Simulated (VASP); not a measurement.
**Run report: Hf₂Pd₂Se₂Br₂O₃, geometry relaxation (part 1 of 5)**

The run: geometry relaxation of Hf₂Pd₂Se₂Br₂O₃ (Cmmm, 11 atoms in the cell). Method and program: Kohn-Sham DFT of a periodic cell, PBE, VASP PAW PBE potentials, recommended, no spin polarisation (VASP 6.6.1).

The structure was built on a prototype by a generator; it need not be a known phase. The run did not end well.

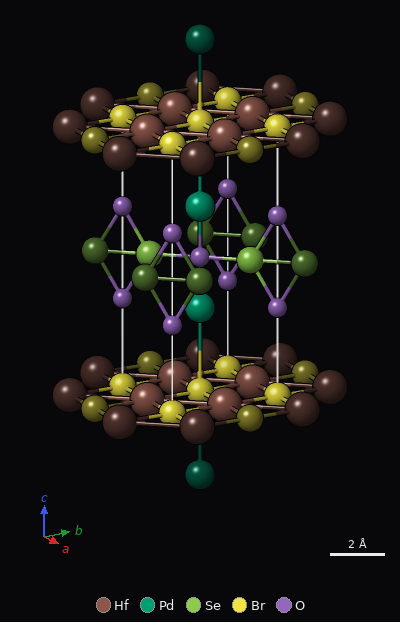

**Figure 1.** The input geometry (ball-and-stick view of the cell of the calculation, seen slightly off an axis; neighbours outside the cell are drawn fainter).

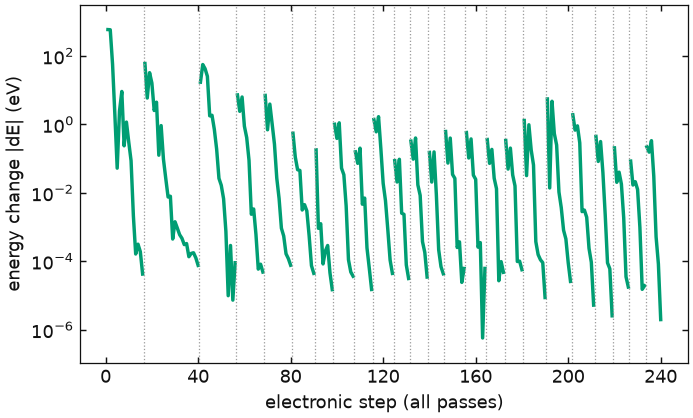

**Figure 2.** Convergence of the self-consistent field: energy change |dE| against the electronic step. Each stretch between dotted lines is the SCF of one geometry step of a relaxation. The 24 ionic steps take 7 to 24 electronic steps each. The density is held fixed in the first few steps, and dE rises again when its update begins.

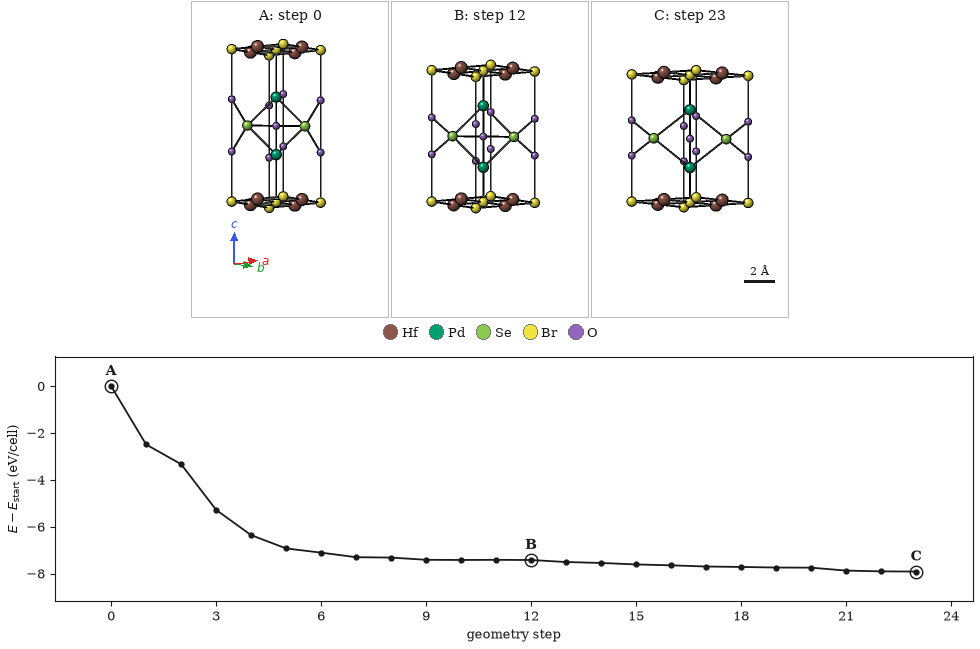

**Figure 3.** Frames of the relaxation (ball-and-stick view of the cell of the calculation, seen at an oblique angle) above the curves, on which the letters mark them (steps are counted from 0).

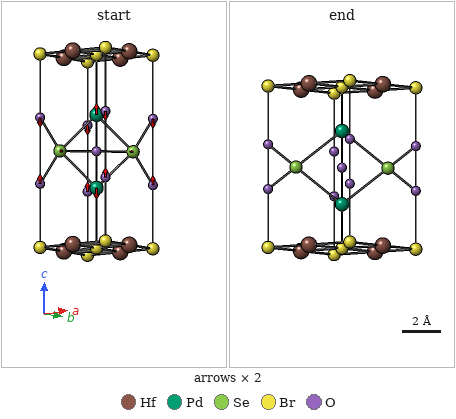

**Figure 4.** Before (left) and after (right) the relaxation, at one scale (ball-and-stick view of the cell of the calculation, seen at an oblique angle). The red arrows give the displacements (without the part carried along by the change of the cell), magnified 2 times. The relaxation stopped without meeting its thresholds, so the last structure isn't shown to be converged. The energy falls by 7.911 eV per cell of the calculation in 23 geometry steps. Largest force component: 4.2 eV/Å at the start, 0.22 eV/Å at the end. The largest moves relative to the cell, 0.33 Å, are those of Pd3 and Pd4. Largest moves by element: Pd 0.33 Å, O 0.28 Å, Se 0.10 Å. Hf and Br stay in place. The volume changes by −4.5 %, with a = b 4.923 → 5.210 Å (+5.8 %), c 10.313 → 8.602 Å (−16.6 %), γ 104.5° → 81.5°. Among the contacts that change: Hf1–Hf2 3.013 → 3.946 Å, Se5–Se6 2.112 → 2.977 Å, Pd3–Br7 3.209 → 2.348 Å, Se5–O11 1.956 → 2.458 Å. Among the angles that change: O9–Se5–O10 118.3° → 77.4°, Se5–O10–Se6 61.7° → 102.6°, Pd3–Se5–O9 76.0° → 102.8°. The space group stays Cmmm (No. 65). (Atoms are counted from 1 in the order of the input.)

The input and output of the run follow.

## INCAR
```
PREC = Normal ; ENCUT = 520
EDIFF = 1E-4 ; ISMEAR = 0
SIGMA = 0.15 ; LREAL = Auto
LASPH = True ; NELM = 60
ALGO = Fast ; ISIF = 3
LWAVE = False ; LCHARG = False
GGA = PE ; IBRION = 2
NSW = 24 ; EDIFFG = -0.08
```

## KPOINTS
```
Automatic mesh
0
Gamma
  3 3 2
```

## POSCAR
```
Hf2Pd2Se2Br2O3
1.0
    3.0125081000     -3.8936587800      0.0000000000
    3.0125081000      3.8936587800      0.0000000000
    0.0000000000      0.0000000000     10.3125329500
Hf Pd Se Br O
2 2 2 2 3
Direct
    0.5000000000      0.0000000000      0.0000000000
    0.0000000000      0.5000000000      0.0000000000
    0.5000000000      0.5000000000      0.6887966600
    0.5000000000      0.5000000000      0.3112033400
    0.8246980700      0.8246980700      0.5000000000
    0.1753019300      0.1753019300      0.5000000000
    0.5000000000      0.5000000000      0.0000000000
    0.0000000000      0.0000000000      0.0000000000
    0.0000000000      0.0000000000      0.6714057800
    0.0000000000      0.0000000000      0.3285942200
    0.5000000000      0.5000000000      0.5000000000
```

Run as:
```bash
cat potpaw_PBE.64/Hf_pv/POTCAR potpaw_PBE.64/Pd/POTCAR potpaw_PBE.64/Se/POTCAR potpaw_PBE.64/Br/POTCAR potpaw_PBE.64/O/POTCAR > POTCAR
mpirun -np 4 vasp_std > vasp.out
```

## OSZICAR
```
N       E                     dE             d eps       ncg     rms          rms(c)
DAV:   1     0.588431568803E+03    0.58843E+03   -0.41384E+04   840   0.146E+03
DAV:   2     0.646168907127E+01   -0.58197E+03   -0.55768E+03   976   0.342E+02
DAV:   3    -0.506196140823E+02   -0.57081E+02   -0.55626E+02  1064   0.916E+01
DAV:   4    -0.525114170232E+02   -0.18918E+01   -0.18426E+01  1056   0.161E+01
DAV:   5    -0.525639561147E+02   -0.52539E-01   -0.52214E-01  1048   0.250E+00    0.609E+01
RMM:   6    -0.550195025367E+02   -0.24555E+01   -0.29642E+01   848   0.158E+01    0.645E+01
RMM:   7    -0.458748091637E+02    0.91447E+01   -0.99369E+00   832   0.110E+01    0.311E+01
RMM:   8    -0.456384778775E+02    0.23633E+00   -0.64248E+00   847   0.819E+00    0.122E+01
RMM:   9    -0.444713388681E+02    0.11671E+01   -0.27458E+00   865   0.535E+00    0.549E+00
RMM:  10    -0.441684369551E+02    0.30290E+00   -0.71505E-01   841   0.279E+00    0.304E+00
RMM:  11    -0.440816898646E+02    0.86747E-01   -0.23337E-01   881   0.161E+00    0.110E+00
RMM:  12    -0.440795631645E+02    0.21267E-02   -0.54856E-02   944   0.610E-01    0.688E-01
RMM:  13    -0.440797258368E+02   -0.16267E-03   -0.20074E-02   898   0.465E-01    0.299E-01
RMM:  14    -0.440794103497E+02    0.31549E-03   -0.73090E-03   858   0.259E-01    0.194E-01
RMM:  15    -0.440796007804E+02   -0.19043E-03   -0.31857E-03   872   0.119E-01    0.101E-01
RMM:  16    -0.440796429918E+02   -0.42211E-04   -0.91346E-04   704   0.598E-02
   1 F= -.44079643E+02 E0= -.44018101E+02  d E =-.440796E+02
       N       E                     dE             d eps       ncg     rms          rms(c)
DAV:   1    -0.104020309343E+03   -0.59941E+02   -0.17112E+03   832   0.194E+02    0.896E+01
RMM:   2    -0.981377961110E+02    0.58825E+01   -0.17760E+02   876   0.543E+01    0.537E+01
RMM:   3    -0.657019563802E+02    0.32436E+02   -0.58497E+01   842   0.274E+01    0.371E+01
RMM:   4    -0.495926457648E+02    0.16109E+02   -0.11863E+01   880   0.121E+01    0.246E+01
RMM:   5    -0.521299067442E+02   -0.25373E+01   -0.19102E+01   983   0.112E+01    0.243E+01
RMM:   6    -0.476800723354E+02    0.44498E+01   -0.45326E+00   858   0.722E+00    0.106E+01
RMM:   7    -0.475543796159E+02    0.12569E+00   -0.17526E+00   888   0.504E+00    0.104E+01
RMM:   8    -0.466344994356E+02    0.91988E+00   -0.12129E+00   917   0.334E+00    0.446E+00
RMM:   9    -0.465383411711E+02    0.96158E-01   -0.53717E-01   994   0.176E+00    0.156E+00
RMM:  10    -0.465646359477E+02   -0.26295E-01   -0.13750E-01  1071   0.801E-01    0.159E+00
RMM:  11    -0.465721909024E+02   -0.75550E-02   -0.59192E-02  1117   0.401E-01    0.143E+00
RMM:  12    -0.465642535861E+02    0.79373E-02   -0.42152E-02   990   0.463E-01    0.522E-01
RMM:  13    -0.465638081872E+02    0.44540E-03   -0.28547E-02  1030   0.313E-01    0.158E-01
RMM:  14    -0.465652341712E+02   -0.14260E-02   -0.13872E-02  1013   0.151E-01    0.156E-01
RMM:  15    -0.465661647177E+02   -0.93055E-03   -0.95375E-03   778   0.728E-02    0.231E-01
RMM:  16    -0.465667620932E+02   -0.59738E-03   -0.61537E-03   619   0.503E-02    0.332E-01
RMM:  17    -0.465672304626E+02   -0.46837E-03   -0.52244E-03   570   0.414E-02    0.275E-01
RMM:  18    -0.465675371220E+02   -0.30666E-03   -0.39935E-03   869   0.984E-02    0.359E-01
RMM:  19    -0.465678660173E+02   -0.32890E-03   -0.30778E-03   525   0.367E-02    0.382E-01
RMM:  20    -0.465680017431E+02   -0.13573E-03   -0.22010E-03   523   0.415E-02    0.196E-01
RMM:  21    -0.465681709499E+02   -0.16921E-03   -0.20127E-03   526   0.437E-02    0.157E-01
RMM:  22    -0.465683481041E+02   -0.17715E-03   -0.14793E-03   519   0.356E-02    0.336E-01
RMM:  23    -0.465684736647E+02   -0.12556E-03   -0.12570E-03   434   0.206E-02    0.258E-01
RMM:  24    -0.465685493248E+02   -0.75660E-04   -0.98642E-04   399   0.171E-02
   2 F= -.46568549E+02 E0= -.46501813E+02  d E =-.248891E+01
       N       E                     dE             d eps       ncg     rms          rms(c)
DAV:   1    -0.636813475178E+02   -0.17113E+02   -0.25329E+02   888   0.727E+01    0.497E+01
RMM:   2    -0.119698626627E+03   -0.56017E+02   -0.39113E+02   969   0.642E+01    0.658E+01
RMM:   3    -0.773085447810E+02    0.42390E+02   -0.36938E+01   881   0.196E+01    0.287E+01
RMM:   4    -0.519770795037E+02    0.25331E+02   -0.27070E+01   843   0.179E+01    0.123E+01
RMM:   5    -0.502034328852E+02    0.17736E+01   -0.55313E+00   896   0.614E+00    0.102E+01
RMM:   6    -0.483629915505E+02    0.18404E+01   -0.33334E+00   907   0.469E+00    0.618E+00
RMM:   7    -0.476498277878E+02    0.71316E+00   -0.57299E+00   998   0.528E+00    0.567E+00
RMM:   8    -0.474606693851E+02    0.18916E+00   -0.71572E-01   953   0.217E+00    0.327E+00
RMM:   9    -0.474342426823E+02    0.26427E-01   -0.21653E-01  1032   0.957E-01    0.218E+00
RMM:  10    -0.474176492721E+02    0.16593E-01   -0.12857E-01   874   0.123E+00    0.104E+00
RMM:  11    -0.474109416570E+02    0.67076E-02   -0.41559E-02   997   0.486E-01    0.416E-01
RMM:  12    -0.474101919322E+02    0.74972E-03   -0.12838E-02   939   0.284E-01    0.354E-01
RMM:  13    -0.474102017872E+02   -0.98551E-05   -0.40286E-03   820   0.174E-01    0.256E-01
RMM:  14    -0.474099131487E+02    0.28864E-03   -0.30221E-03   791   0.122E-01    0.125E-01
RMM:  15    -0.474099058294E+02    0.73193E-05   -0.11156E-03   747   0.700E-02    0.366E-02
RMM:  16    -0.474099963094E+02   -0.90480E-04   -0.59147E-04   647   0.419E-02
   3 F= -.47409996E+02 E0= -.47361968E+02  d E =-.333035E+01
       N       E                     dE             d eps       ncg     rms          rms(c)
DAV:   1    -0.546422282016E+02   -0.72323E+01   -0.39128E+02   832   0.880E+01    0.182E+01
RMM:   2    -0.570430874475E+02   -0.24009E+01   -0.16165E+01   846   0.154E+01    0.235E+01
RMM:   3    -0.507326473578E+02    0.63104E+01   -0.69060E+00   847   0.101E+01    0.747E+00
RMM:   4    -0.498520179914E+02    0.88063E+00   -0.22706E+00   839   0.580E+00    0.544E+00
RMM:   5    -0.494423329982E+02    0.40968E+00   -0.79436E-01   852   0.338E+00    0.225E+00
RMM:   6    -0.493535250891E+02    0.88808E-01   -0.29173E-01   875   0.184E+00    0.121E+00
RMM:   7    -0.493558877016E+02   -0.23626E-02   -0.90700E-02   951   0.923E-01    0.525E-01
RMM:   8    -0.493592565153E+02   -0.33688E-02   -0.41845E-02  1003   0.528E-01    0.359E-01
RMM:   9    -0.493586513663E+02    0.60515E-03   -0.10157E-02   947   0.283E-01    0.200E-01
RMM:  10    -0.493587102641E+02   -0.58898E-04   -0.43955E-03   949   0.138E-01    0.116E-01
RMM:  11    -0.493587922255E+02   -0.81961E-04   -0.14332E-03   762   0.768E-02    0.554E-02
RMM:  12    -0.493588405672E+02   -0.48342E-04   -0.65092E-04   573   0.413E-02
   4 F= -.49358841E+02 E0= -.49311539E+02  d E =-.194884E+01
       N       E                     dE             d eps       ncg     rms          rms(c)
DAV:   1    -0.563676300160E+02   -0.70088E+01   -0.43800E+02   832   0.941E+01    0.196E+01
RMM:   2    -0.556736754225E+02    0.69395E+00   -0.16146E+01   848   0.158E+01    0.173E+01
RMM:   3    -0.517596249672E+02    0.39141E+01   -0.61538E+00   848   0.942E+00    0.770E+00
RMM:   4    -0.507311711363E+02    0.10285E+01   -0.22102E+00   844   0.565E+00    0.456E+00
RMM:   5    -0.504673385004E+02    0.26383E+00   -0.66162E-01   850   0.335E+00    0.221E+00
RMM:   6    -0.504405703031E+02    0.26768E-01   -0.26779E-01   912   0.171E+00    0.147E+00
RMM:   7    -0.504337337658E+02    0.68365E-02   -0.75598E-02   911   0.961E-01    0.585E-01
RMM:   8    -0.504346584305E+02   -0.92466E-03   -0.33760E-02  1014   0.474E-01    0.335E-01
RMM:   9    -0.504352039229E+02   -0.54549E-03   -0.90323E-03   981   0.223E-01    0.185E-01
RMM:  10    -0.504353690756E+02   -0.16515E-03   -0.31544E-03   890   0.121E-01    0.613E-02
RMM:  11    -0.504354889200E+02   -0.11984E-03   -0.13039E-03   628   0.576E-02    0.452E-02
RMM:  12    -0.504355653333E+02   -0.76413E-04   -0.79342E-04   536   0.323E-02
   5 F= -.50435565E+02 E0= -.50380062E+02  d E =-.302557E+01
       N       E                     dE             d eps       ncg     rms          rms(c)
DAV:   1    -0.509857072439E+02   -0.55022E+00   -0.63656E+02   832   0.984E+01    0.107E+01
RMM:   2    -0.510968196745E+02   -0.11111E+00   -0.14832E+01   832   0.162E+01    0.470E+00
RMM:   3    -0.510495831512E+02    0.47237E-01   -0.26440E+00   867   0.622E+00    0.264E+00
RMM:   4    -0.510046088917E+02    0.44974E-01   -0.75024E-01   959   0.284E+00    0.201E+00
RMM:   5    -0.510014646820E+02    0.31442E-02   -0.14238E-01   940   0.140E+00    0.842E-01
RMM:   6    -0.510059655425E+02   -0.45009E-02   -0.61094E-02   961   0.830E-01    0.641E-01
RMM:   7    -0.510030217118E+02    0.29438E-02   -0.15960E-02   917   0.479E-01    0.187E-01
RMM:   8    -0.510035699981E+02   -0.54829E-03   -0.70018E-03   977   0.215E-01    0.129E-01
RMM:   9    -0.510036442721E+02   -0.74274E-04   -0.15689E-03   815   0.963E-02    0.749E-02
RMM:  10    -0.510036885788E+02   -0.44307E-04   -0.60967E-04   584   0.470E-02
   6 F= -.51003689E+02 E0= -.50957066E+02  d E =-.568123E+00
       N       E                     dE             d eps       ncg     rms          rms(c)
DAV:   1    -0.511835621846E+02   -0.17992E+00   -0.61873E+01   872   0.308E+01    0.308E+00
RMM:   2    -0.511844779557E+02   -0.91577E-03   -0.12996E+00   832   0.499E+00    0.133E+00
RMM:   3    -0.511832277145E+02    0.12502E-02   -0.27742E-01   894   0.196E+00    0.812E-01
RMM:   4    -0.511833110610E+02   -0.83346E-04   -0.56414E-02   935   0.837E-01    0.484E-01
RMM:   5    -0.511835096894E+02   -0.19863E-03   -0.15714E-02   918   0.442E-01    0.268E-01
RMM:   6    -0.511832206662E+02    0.28902E-03   -0.52657E-03   931   0.241E-01    0.101E-01
RMM:   7    -0.511832664158E+02   -0.45750E-04   -0.14777E-03   843   0.103E-01    0.604E-02
RMM:   8    -0.511832812162E+02   -0.14800E-04   -0.31384E-04   561   0.518E-02
   7 F= -.51183281E+02 E0= -.51135152E+02  d E =-.747716E+00
       N       E                     dE             d eps       ncg     rms          rms(c)
DAV:   1    -0.521896302827E+02   -0.10064E+01   -0.37606E+01   848   0.266E+01    0.771E+00
RMM:   2    -0.525779772936E+02   -0.38835E+00   -0.25275E+00   845   0.572E+00    0.762E+00
RMM:   3    -0.514682307639E+02    0.11097E+01   -0.68209E-01   835   0.333E+00    0.234E+00
RMM:   4    -0.514156923568E+02    0.52538E-01   -0.32729E-01   852   0.186E+00    0.206E+00
RMM:   5    -0.513819788998E+02    0.33713E-01   -0.73092E-02   860   0.104E+00    0.943E-01
RMM:   6    -0.513778735507E+02    0.41053E-02   -0.42302E-02   937   0.623E-01    0.314E-01
RMM:   7    -0.513779840790E+02   -0.11053E-03   -0.91551E-03   959   0.269E-01    0.180E-01
RMM:   8    -0.513780326024E+02   -0.48523E-04   -0.17924E-03   856   0.124E-01    0.103E-01
RMM:   9    -0.513780691283E+02   -0.36526E-04   -0.63637E-04   649   0.645E-02
   8 F= -.51378069E+02 E0= -.51328604E+02  d E =-.194788E+00
       N       E                     dE             d eps       ncg     rms          rms(c)
DAV:   1    -0.515351893771E+02   -0.15716E+00   -0.66392E+00   860   0.112E+01    0.288E+00
RMM:   2    -0.516077127456E+02   -0.72523E-01   -0.43083E-01   847   0.236E+00    0.334E+00
RMM:   3    -0.514057447263E+02    0.20197E+00   -0.11380E-01   834   0.136E+00    0.870E-01
RMM:   4    -0.514011053114E+02    0.46394E-02   -0.56856E-02   852   0.795E-01    0.807E-01
RMM:   5    -0.513940889513E+02    0.70164E-02   -0.14118E-02   866   0.458E-01    0.309E-01
RMM:   6    -0.513938430126E+02    0.24594E-03   -0.62186E-03   904   0.224E-01    0.123E-01
RMM:   7    -0.513939052813E+02   -0.62269E-04   -0.12038E-03   770   0.991E-02    0.631E-02
RMM:   8    -0.513939202406E+02   -0.14959E-04   -0.29549E-04   568   0.446E-02
   9 F= -.51393920E+02 E0= -.51343700E+02  d E =-.210639E+00
       N       E                     dE             d eps       ncg     rms          rms(c)
DAV:   1    -0.527822879160E+02   -0.13884E+01   -0.33046E+01   840   0.278E+01    0.101E+01
RMM:   2    -0.533868328758E+02   -0.60454E+00   -0.10827E+01   842   0.119E+01    0.872E+00
RMM:   3    -0.517085012618E+02    0.16783E+01   -0.15544E+00   833   0.516E+00    0.284E+00
RMM:   4    -0.515125337952E+02    0.19597E+00   -0.49808E-01   842   0.237E+00    0.131E+00
RMM:   5    -0.514936378545E+02    0.18896E-01   -0.19506E-01   885   0.125E+00    0.102E+00
RMM:   6    -0.514877544725E+02    0.58834E-02   -0.42827E-02   920   0.672E-01    0.463E-01
RMM:   7    -0.514886059763E+02   -0.85150E-03   -0.10511E-02   992   0.315E-01    0.169E-01
RMM:   8    -0.514887142460E+02   -0.10827E-03   -0.21995E-03   902   0.164E-01    0.952E-02
RMM:   9    -0.514887584070E+02   -0.44161E-04   -0.66408E-04   677   0.758E-02
  10 F= -.51488758E+02 E0= -.51443166E+02  d E =-.948382E-01
```

The PBE cell relaxation behind this (11 atoms in its input) lasted 3.6 min of wall time on 4 MPI ranks of Intel Xeon Platinum 8488C (Sapphire Rapids). The host was shared with other jobs, which can slow a run.
